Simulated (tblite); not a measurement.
## C5H10FNSi: geometry relaxation

System: C5H10FNSi.
Method: GFN2-xTB geometry optimisation, gas phase (tblite 0.8.0).

It belongs to a series of runs on one base structure; here: Ge replaced by Si.

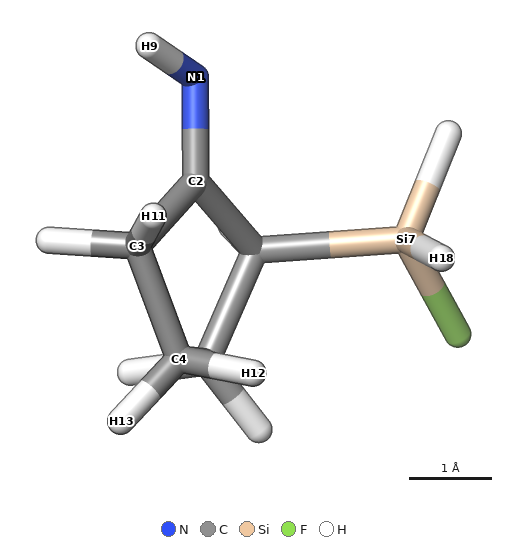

Fig. 1: The structure as given in the input (stick view, seen at a tilt; atoms are numbered from 1 in the order of the input).

### Key numbers

```csv
quantity,value
outcome,converged
total energy,−686.9969 eV
hardware,"1 CPU thread, shared host"
wall time,0.55 s
peak memory,0.18 GiB
```

### Input file
```
{"job": {"kind": "relax", "xc": "GFN2-xTB", "basis": "xTB"}, "charge": 0, "multiplicity": 1}
N     -1.247700     2.011600     0.069200
C     -0.810200     0.818100    -0.077800
C     -1.629800    -0.418300     0.176200
C     -0.594100    -1.509200     0.093700
C      0.462600    -0.980400    -0.853300
C      0.593300     0.518900    -0.532800
Si     1.905400     0.979900     0.715100
F      3.299400     0.338500     0.233100
H     -2.234300     1.998900     0.370600
H     -2.379500    -0.506800    -0.627000
H     -2.147500    -0.377800     1.138600
H     -0.157500    -1.689300     1.094200
H     -1.024500    -2.463100    -0.230300
H      0.100800    -1.093400    -1.892200
H      1.400100    -1.527300    -0.783800
H      0.789100     1.075800    -1.442900
H      2.090600     2.447500     0.853200
H      1.574900     0.382700     2.044600
```

The first line tells a small driver script what to run in tblite; the rest is the geometry in Å.

Command:
```bash
OMP_NUM_THREADS=1 python <driver script> task.json out
```

### What the program printed
```
step      E/eV     max force
  0    -686.81087    1.976
  1    -686.89092    1.777
  2    -686.92129    0.482
  3    -686.93328    0.305
  4    -686.94950    0.324
  5    -686.96015    0.316
  6    -686.96915    0.239
  7    -686.97499    0.151
  8    -686.98039    0.195
  9    -686.98437    0.171
 10    -686.98666    0.114
 11    -686.98796    0.081
 12    -686.98919    0.100
 13    -686.99066    0.124
 14    -686.99204    0.101
 15    -686.99289    0.050
 16    -686.99332    0.039
 17    -686.99363    0.038
 18    -686.99390    0.035
 19    -686.99413    0.036
 20    -686.99433    0.034
 21    -686.99452    0.039
 22    -686.99472    0.040
 23    -686.99491    0.030
 24    -686.99509    0.030
 25    -686.99527    0.029
 26    -686.99544    0.029
 27    -686.99562    0.030
 28    -686.99579    0.027
 29    -686.99596    0.029
 30    -686.99612    0.026
 31    -686.99625    0.025
 32    -686.99634    0.025
 33    -686.99642    0.024
 34    -686.99648    0.016
 35    -686.99653    0.020
 36    -686.99658    0.019
 37    -686.99663    0.022
 38    -686.99667    0.014
 39    -686.99670    0.013
 40    -686.99672    0.012
 41    -686.99674    0.016
 42    -686.99677    0.016
 43    -686.99680    0.014
 44    -686.99683    0.012
 45    -686.99686    0.012
 46    -686.99687    0.010
 47    -686.99689    0.009
```

### Trajectory as extended XYZ (Å, eV, eV/Å), 12 of the 48 frames kept, from step=0 to step=47
```
18
Properties=species:S:1:pos:R:3:forces:R:3 step=0 energy=-686.81087
N    -1.2477    2.0116    0.0692    0.0240  -1.1250  -0.0550
C    -0.8102    0.8181   -0.0778   -0.4200   1.9000   0.3440
C    -1.6298   -0.4183    0.1762    0.1190   0.1810  -0.2740
C    -0.5941   -1.5092    0.0937    0.1360  -1.0370   0.6800
C     0.4626   -0.9804   -0.8533    0.2300  -0.1480  -0.7260
C     0.5933    0.5189   -0.5328   -1.2340  -0.6900  -0.3680
Si    1.9054    0.9799    0.7151   -0.0250   0.6560   1.3930
F     3.2994    0.3385    0.2331    0.0040  -0.0210  -0.0280
H    -2.2343    1.9989    0.3706    0.4420   0.2970  -0.1030
H    -2.3795   -0.5068   -0.6270    0.1410   0.0020   0.2190
H    -2.1475   -0.3778    1.1386    0.0120   0.0450  -0.1420
H    -0.1575   -1.6893    1.0942   -0.0770   0.1400  -0.3370
H    -1.0245   -2.4631   -0.2303    0.1380   0.0760  -0.0740
H     0.1008   -1.0934   -1.8922    0.1100   0.0350   0.2930
H     1.4001   -1.5273   -0.7838    0.0870  -0.0170   0.0790
H     0.7891    1.0758   -1.4429    0.0200   0.2060  -0.1940
H     2.0906    2.4475    0.8532    0.0120  -0.6220  -0.1810
H     1.5749    0.3827    2.0446    0.2790   0.1210  -0.5270
18
Properties=species:S:1:pos:R:3:forces:R:3 step=4 energy=-686.94950
N    -1.2490    2.0209    0.0680   -0.1520   0.0090   0.0360
C    -0.8229    0.8448   -0.0710    0.0930   0.0060  -0.0710
C    -1.6144   -0.4172    0.1732   -0.0570   0.0350  -0.0530
C    -0.5869   -1.5342    0.1002    0.0000  -0.1550   0.1490
C     0.4629   -0.9974   -0.8643    0.1040   0.1440  -0.1430
C     0.5574    0.5063   -0.5419   -0.0290  -0.0610   0.0380
Si    1.8872    0.9926    0.7528   -0.2400  -0.0520  -0.1600
F     3.2792    0.3472    0.2405   -0.1320   0.0410   0.0490
H    -2.2257    2.0278    0.3726    0.1450   0.2900   0.0080
H    -2.3690   -0.5078   -0.6164    0.0700  -0.0280  -0.0010
H    -2.1450   -0.3742    1.1248   -0.0070  -0.0110   0.0460
H    -0.1507   -1.6867    1.0920    0.0330  -0.0360  -0.0990
H    -1.0205   -2.4759   -0.2374    0.0590  -0.0150   0.0210
H     0.1019   -1.1000   -1.8924    0.0360  -0.1090   0.0320
H     1.4120   -1.5255   -0.7804    0.0170   0.0590   0.0050
H     0.7855    1.0826   -1.4438   -0.0510   0.0000   0.0330
H     2.0956    2.4228    0.8411    0.0400   0.0310  -0.0690
H     1.5936    0.3801    2.0308    0.0700  -0.1480   0.1780
18
Properties=species:S:1:pos:R:3:forces:R:3 step=9 energy=-686.98437
N    -1.2439    2.0319    0.0622    0.1610   0.0000  -0.0590
C    -0.8366    0.8481   -0.0777   -0.1290   0.0340   0.0260
C    -1.6122   -0.4220    0.1754   -0.0170  -0.0650   0.0310
C    -0.5779   -1.5434    0.1020    0.0030   0.0810  -0.0490
C     0.4674   -0.9958   -0.8731   -0.0580  -0.0690   0.0670
C     0.5361    0.5018   -0.5511    0.0130   0.0820   0.0100
Si    1.8336    0.9872    0.7625    0.1130  -0.0080   0.0970
F     3.2336    0.3582    0.2536   -0.0200  -0.0530  -0.0240
H    -2.2060    2.1150    0.3846    0.0290   0.0150   0.0210
H    -2.3539   -0.5195   -0.6220   -0.0360  -0.0530   0.0020
H    -2.1441   -0.3762    1.1276   -0.0120  -0.0500  -0.0160
H    -0.1300   -1.7008    1.0828    0.0410   0.0050   0.0470
H    -1.0038   -2.4889   -0.2343    0.0070   0.0220   0.0010
H     0.1109   -1.1326   -1.8956    0.0070  -0.0070  -0.0590
H     1.4254   -1.5047   -0.7794    0.0300   0.0380   0.0140
H     0.7711    1.0883   -1.4408   -0.0030   0.0330  -0.0630
H     2.1004    2.4134    0.8157   -0.0970  -0.0210   0.0030
H     1.6210    0.3463    2.0561   -0.0310   0.0150  -0.0500
18
Properties=species:S:1:pos:R:3:forces:R:3 step=13 energy=-686.99066
N    -1.2295    2.0375    0.0560   -0.0620   0.0210   0.0360
C    -0.8449    0.8473   -0.0791    0.1080  -0.0180  -0.0180
C    -1.6177   -0.4271    0.1773    0.0230   0.0540  -0.0210
C    -0.5750   -1.5391    0.1035    0.0180  -0.0400   0.0280
C     0.4658   -0.9943   -0.8726    0.0490   0.0520  -0.0440
C     0.5329    0.5078   -0.5522   -0.0090  -0.0670  -0.0250
Si    1.8359    0.9838    0.7703   -0.0680  -0.0230  -0.1010
F     3.2262    0.3465    0.2497    0.0140  -0.0400  -0.0110
H    -2.1878    2.1378    0.3882    0.0420   0.0390  -0.0080
H    -2.3585   -0.5336   -0.6219   -0.0030  -0.0260   0.0390
H    -2.1489   -0.3881    1.1292   -0.0200  -0.0210  -0.0050
H    -0.1212   -1.7004    1.0842   -0.0150   0.0460  -0.0210
H    -0.9988   -2.4854   -0.2321    0.0030  -0.0080   0.0040
H     0.1162   -1.1390   -1.9000    0.0170   0.0290   0.0520
H     1.4301   -1.4925   -0.7758   -0.0080   0.0110   0.0160
H     0.7663    1.0932   -1.4469   -0.0160  -0.0100   0.0520
H     2.0817    2.4120    0.8131   -0.0480   0.0060   0.0260
H     1.6184    0.3398    2.0577   -0.0240  -0.0050   0.0020
18
Properties=species:S:1:pos:R:3:forces:R:3 step=17 energy=-686.99363
N    -1.2209    2.0415    0.0555    0.0250  -0.0180   0.0110
C    -0.8428    0.8487   -0.0799   -0.0350  -0.0020   0.0130
C    -1.6161   -0.4263    0.1773   -0.0010  -0.0210   0.0070
C    -0.5711   -1.5385    0.1041   -0.0010   0.0190  -0.0120
C     0.4691   -0.9921   -0.8739   -0.0030  -0.0240   0.0130
C     0.5307    0.5055   -0.5559    0.0020   0.0180   0.0000
Si    1.8302    0.9779    0.7636    0.0080  -0.0010   0.0120
F     3.2204    0.3342    0.2465   -0.0210  -0.0010   0.0010
H    -2.1745    2.1572    0.3906   -0.0140   0.0020   0.0070
H    -2.3607   -0.5450   -0.6157    0.0150   0.0260  -0.0160
H    -2.1529   -0.3971    1.1273    0.0280   0.0240   0.0070
H    -0.1169   -1.6926    1.0843    0.0010   0.0150   0.0040
H    -0.9949   -2.4855   -0.2301    0.0160   0.0000   0.0180
H     0.1210   -1.1387   -1.8989    0.0010  -0.0030  -0.0200
H     1.4345   -1.4847   -0.7712    0.0160  -0.0230  -0.0040
H     0.7615    1.0961   -1.4453    0.0060   0.0060  -0.0220
H     2.0616    2.4092    0.8155   -0.0230  -0.0180   0.0120
H     1.6130    0.3366    2.0547   -0.0180   0.0030  -0.0320
18
Properties=species:S:1:pos:R:3:forces:R:3 step=21 energy=-686.99452
N    -1.2173    2.0406    0.0598   -0.0130   0.0210   0.0050
C    -0.8437    0.8472   -0.0788    0.0300   0.0110  -0.0160
C    -1.6157   -0.4276    0.1775    0.0060   0.0210  -0.0100
C    -0.5692   -1.5366    0.1038    0.0070  -0.0150   0.0160
C     0.4713   -0.9935   -0.8746   -0.0020   0.0140  -0.0170
C     0.5301    0.5058   -0.5584   -0.0010  -0.0110  -0.0140
Si    1.8277    0.9757    0.7610   -0.0140   0.0020  -0.0020
F     3.2158    0.3291    0.2450    0.0050   0.0010  -0.0040
H    -2.1716    2.1630    0.3926    0.0120  -0.0170   0.0110
H    -2.3586   -0.5427   -0.6173   -0.0050   0.0060  -0.0030
H    -2.1485   -0.3948    1.1291    0.0020   0.0020   0.0010
H    -0.1157   -1.6856    1.0850    0.0150   0.0060   0.0110
H    -0.9902   -2.4861   -0.2251    0.0020  -0.0140   0.0050
H     0.1237   -1.1389   -1.9006    0.0070  -0.0170   0.0010
H     1.4373   -1.4872   -0.7708   -0.0210   0.0050  -0.0070
H     0.7606    1.0971   -1.4482   -0.0090  -0.0100  -0.0040
H     2.0496    2.4061    0.8201    0.0000   0.0210   0.0070
H     1.6056    0.3350    2.0483   -0.0200  -0.0260   0.0210
18
Properties=species:S:1:pos:R:3:forces:R:3 step=26 energy=-686.99544
N    -1.2134    2.0433    0.0638    0.0170  -0.0120  -0.0150
C    -0.8398    0.8501   -0.0818   -0.0210  -0.0020   0.0020
C    -1.6124   -0.4241    0.1758   -0.0010  -0.0120   0.0100
C    -0.5661   -1.5352    0.1060   -0.0010   0.0170  -0.0080
C     0.4708   -0.9945   -0.8779    0.0040  -0.0060   0.0040
C     0.5304    0.5049   -0.5655    0.0050   0.0180   0.0030
Si    1.8216    0.9741    0.7610    0.0000  -0.0010   0.0070
F     3.2099    0.3268    0.2436   -0.0070   0.0200   0.0160
H    -2.1665    2.1620    0.4008    0.0080  -0.0130   0.0140
H    -2.3564   -0.5374   -0.6187    0.0050  -0.0100   0.0100
H    -2.1425   -0.3903    1.1290   -0.0130   0.0050  -0.0080
H    -0.1091   -1.6759    1.0874    0.0040   0.0060  -0.0090
H    -0.9834   -2.4894   -0.2160   -0.0100   0.0170   0.0100
H     0.1268   -1.1461   -1.9036   -0.0280  -0.0050  -0.0060
H     1.4353   -1.4887   -0.7730    0.0230   0.0000   0.0030
H     0.7579    1.0952   -1.4557    0.0160   0.0000  -0.0160
H     2.0373    2.4070    0.8277    0.0020  -0.0250   0.0060
H     1.5908    0.3245    2.0453   -0.0020   0.0020  -0.0220
18
Properties=species:S:1:pos:R:3:forces:R:3 step=30 energy=-686.99612
N    -1.2088    2.0439    0.0638   -0.0140   0.0070   0.0110
C    -0.8376    0.8508   -0.0855    0.0080  -0.0040  -0.0140
C    -1.6098   -0.4219    0.1760   -0.0080   0.0030  -0.0030
C    -0.5631   -1.5308    0.1071    0.0090  -0.0170   0.0180
C     0.4716   -0.9954   -0.8812    0.0020   0.0050  -0.0090
C     0.5312    0.5056   -0.5730   -0.0110  -0.0150  -0.0170
Si    1.8150    0.9721    0.7611   -0.0100  -0.0050  -0.0200
F     3.2054    0.3302    0.2467    0.0240   0.0060   0.0090
H    -2.1587    2.1579    0.4117    0.0030   0.0130   0.0000
H    -2.3542   -0.5372   -0.6169   -0.0040  -0.0120  -0.0190
H    -2.1424   -0.3862    1.1273   -0.0020   0.0040   0.0180
H    -0.1023   -1.6661    1.0867    0.0100   0.0030   0.0220
H    -0.9809   -2.4870   -0.2059   -0.0140  -0.0030  -0.0100
H     0.1227   -1.1531   -1.9051    0.0000   0.0090   0.0080
H     1.4376   -1.4880   -0.7745   -0.0060   0.0040  -0.0120
H     0.7598    1.0932   -1.4650    0.0120   0.0010   0.0050
H     2.0281    2.4033    0.8362    0.0040   0.0090   0.0090
H     1.5773    0.3150    2.0388   -0.0030  -0.0070   0.0040
18
Properties=species:S:1:pos:R:3:forces:R:3 step=34 energy=-686.99648
N    -1.2076    2.0441    0.0647    0.0060  -0.0020  -0.0030
C    -0.8373    0.8511   -0.0892   -0.0090   0.0040   0.0040
C    -1.6095   -0.4214    0.1760    0.0060  -0.0040  -0.0010
C    -0.5610   -1.5303    0.1100   -0.0070   0.0070  -0.0030
C     0.4711   -0.9963   -0.8830   -0.0100  -0.0030   0.0060
C     0.5304    0.5047   -0.5786    0.0050   0.0090   0.0120
Si    1.8111    0.9706    0.7590    0.0130   0.0020   0.0070
F     3.2072    0.3345    0.2508    0.0050   0.0070   0.0060
H    -2.1556    2.1579    0.4173   -0.0040   0.0100  -0.0020
H    -2.3528   -0.5394   -0.6186    0.0080  -0.0110   0.0070
H    -2.1423   -0.3831    1.1281    0.0080   0.0010  -0.0140
H    -0.0976   -1.6615    1.0896   -0.0080  -0.0050  -0.0040
H    -0.9819   -2.4859   -0.2020    0.0080  -0.0020   0.0100
H     0.1196   -1.1553   -1.9052   -0.0060  -0.0020  -0.0060
H     1.4381   -1.4871   -0.7781   -0.0060  -0.0030  -0.0110
H     0.7634    1.0923   -1.4694   -0.0020  -0.0040  -0.0020
H     2.0252    2.4020    0.8416   -0.0060  -0.0050   0.0020
H     1.5707    0.3095    2.0352   -0.0020   0.0000  -0.0110
18
Properties=species:S:1:pos:R:3:forces:R:3 step=38 energy=-686.99667
N    -1.2065    2.0448    0.0652   -0.0010   0.0070  -0.0010
C    -0.8375    0.8518   -0.0907    0.0110  -0.0010   0.0040
C    -1.6083   -0.4212    0.1754   -0.0030   0.0030   0.0000
C    -0.5603   -1.5295    0.1115    0.0090  -0.0050  -0.0020
C     0.4694   -0.9966   -0.8838    0.0090   0.0050  -0.0100
C     0.5306    0.5049   -0.5801    0.0000  -0.0060  -0.0020
Si    1.8112    0.9699    0.7585   -0.0040   0.0000  -0.0020
F     3.2104    0.3380    0.2545    0.0050   0.0030   0.0000
H    -2.1538    2.1609    0.4198    0.0050   0.0010  -0.0090
H    -2.3507   -0.5436   -0.6186   -0.0050   0.0020  -0.0060
H    -2.1409   -0.3812    1.1266   -0.0080   0.0000   0.0090
H    -0.0963   -1.6595    1.0909    0.0000   0.0010   0.0000
H    -0.9807   -2.4861   -0.1974    0.0020  -0.0060   0.0020
H     0.1163   -1.1566   -1.9058   -0.0120   0.0050   0.0050
H     1.4368   -1.4871   -0.7827    0.0010  -0.0070   0.0000
H     0.7647    1.0908   -1.4718   -0.0070  -0.0010   0.0040
H     2.0213    2.4009    0.8458   -0.0020   0.0070   0.0000
H     1.5658    0.3056    2.0310    0.0010  -0.0070   0.0070
18
Properties=species:S:1:pos:R:3:forces:R:3 step=43 energy=-686.99680
N    -1.2046    2.0455    0.0646    0.0080  -0.0100  -0.0050
C    -0.8363    0.8519   -0.0902   -0.0070  -0.0050  -0.0030
C    -1.6082   -0.4211    0.1754    0.0030  -0.0050   0.0020
C    -0.5593   -1.5297    0.1122   -0.0060   0.0030   0.0050
C     0.4690   -0.9972   -0.8852   -0.0090   0.0000   0.0070
C     0.5314    0.5039   -0.5805    0.0030   0.0070   0.0080
Si    1.8111    0.9697    0.7589    0.0020   0.0000   0.0050
F     3.2138    0.3427    0.2576   -0.0070   0.0050   0.0010
H    -2.1522    2.1631    0.4176    0.0030  -0.0020  -0.0050
H    -2.3500   -0.5448   -0.6196    0.0050   0.0090   0.0060
H    -2.1417   -0.3802    1.1267    0.0020  -0.0040  -0.0080
H    -0.0951   -1.6583    1.0915    0.0060   0.0050   0.0030
H    -0.9787   -2.4878   -0.1943   -0.0010   0.0030  -0.0020
H     0.1098   -1.1550   -1.9052    0.0020  -0.0010  -0.0040
H     1.4359   -1.4896   -0.7870   -0.0060   0.0010  -0.0070
H     0.7635    1.0902   -1.4723    0.0020   0.0010   0.0010
H     2.0186    2.4018    0.8483   -0.0060  -0.0100   0.0010
H     1.5643    0.3013    2.0300    0.0060   0.0030  -0.0060
18
Properties=species:S:1:pos:R:3:forces:R:3 step=47 energy=-686.99689
N    -1.2021    2.0449    0.0634   -0.0060   0.0050  -0.0040
C    -0.8356    0.8509   -0.0905    0.0040   0.0020   0.0030
C    -1.6077   -0.4215    0.1758    0.0000   0.0030   0.0010
C    -0.5588   -1.5296    0.1136    0.0040  -0.0010  -0.0020
C     0.4676   -0.9975   -0.8857    0.0020   0.0010  -0.0060
C     0.5321    0.5033   -0.5806   -0.0020  -0.0050  -0.0020
Si    1.8104    0.9692    0.7597   -0.0030  -0.0030  -0.0020
F     3.2150    0.3465    0.2595    0.0020   0.0000  -0.0040
H    -2.1496    2.1645    0.4154   -0.0020   0.0000   0.0000
H    -2.3490   -0.5441   -0.6195    0.0000   0.0000  -0.0030
H    -2.1422   -0.3805    1.1260   -0.0010  -0.0010   0.0050
H    -0.0926   -1.6557    1.0925   -0.0010   0.0010  -0.0010
H    -0.9773   -2.4882   -0.1919   -0.0030   0.0010   0.0040
H     0.1057   -1.1540   -1.9051    0.0010  -0.0020  -0.0010
H     1.4342   -1.4911   -0.7912   -0.0020   0.0000  -0.0020
H     0.7631    1.0900   -1.4725    0.0070  -0.0020   0.0050
H     2.0144    2.4011    0.8508   -0.0050   0.0020   0.0030
H     1.5635    0.2979    2.0286    0.0040  -0.0010   0.0060
```

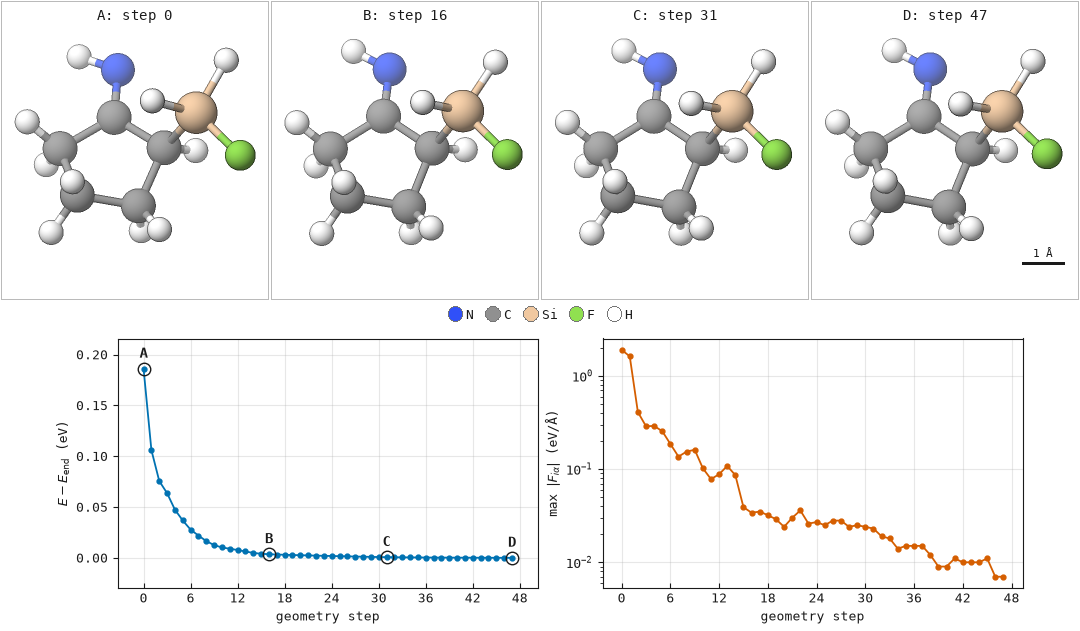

Fig. 2: Frames of the relaxation (ball-and-stick view, seen at a tilt) above the curves, on which the letters mark them (steps are counted from 0).

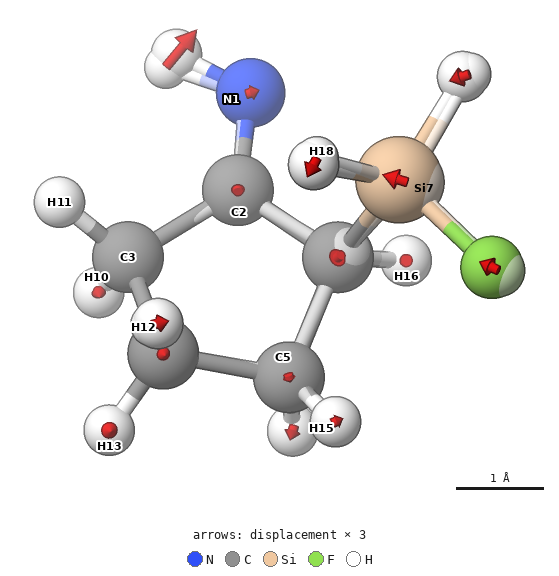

Fig. 3: Start (faint) and end (solid) with the displacements as red arrows, magnified 3 times (ball-and-stick view, seen at a tilt). The two geometries are laid on each other by the best rigid fit. The energy falls by 0.186 eV in 47 geometry steps. The largest force component goes from 1.9 to 0.007 eV/Å. H9 moves most after the best rigid fit: 0.19 Å. By element the largest moves are H 0.19 Å, Si 0.11 Å, F 0.09 Å, C 0.08 Å, N 0.06 Å. Among the contacts that change: C6–Si7 1.869 → 1.910 Å, Si7–H18 1.494 → 1.457 Å, Si7–H17 1.486 → 1.449 Å, N1–C2 1.280 → 1.258 Å. Among the angles that change: H17–Si7–H18 109.9° → 115.1°, N1–C2–C3 124.1° → 128.9°, C2–C6–Si7 113.8° → 109.0°. (Atoms are counted from 1 in the order of the input.)

Hardware: one thread of Arm Neoverse N1. The machine was shared with other jobs.
